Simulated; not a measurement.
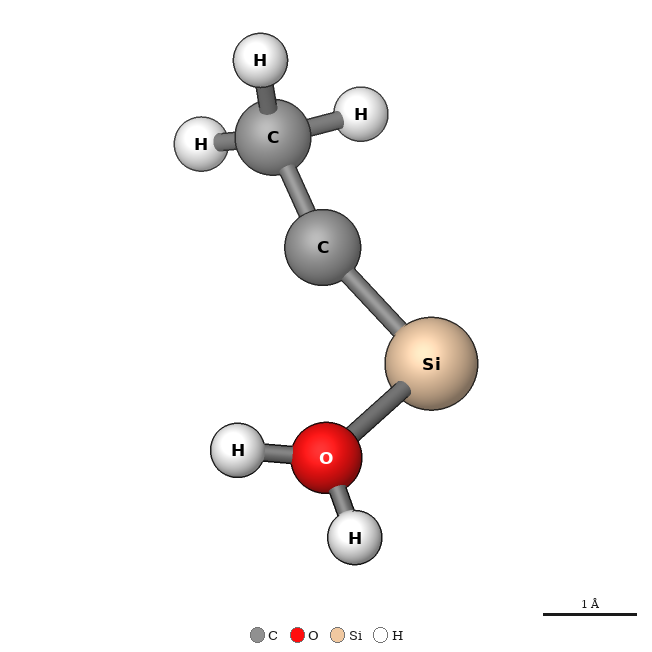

Rendered structure (ball-and-stick style).

State: charge +1, singlet. Computed geometry: PBE0-D4/def2-TZVP optimisation. No frequency run is at hand to confirm it as a minimum.

What does the picture show?

The species is C2H5OSi(+). Coordination, clear cases only: 1 C bent; 1 Si bent.

The PBE0-D4/def2-TZVP run behind this (9 atoms in its input) needed 40 s of wall time on 2 threads of Arm Neoverse V1. The host was shared, so the time is rough. The program was a development build.
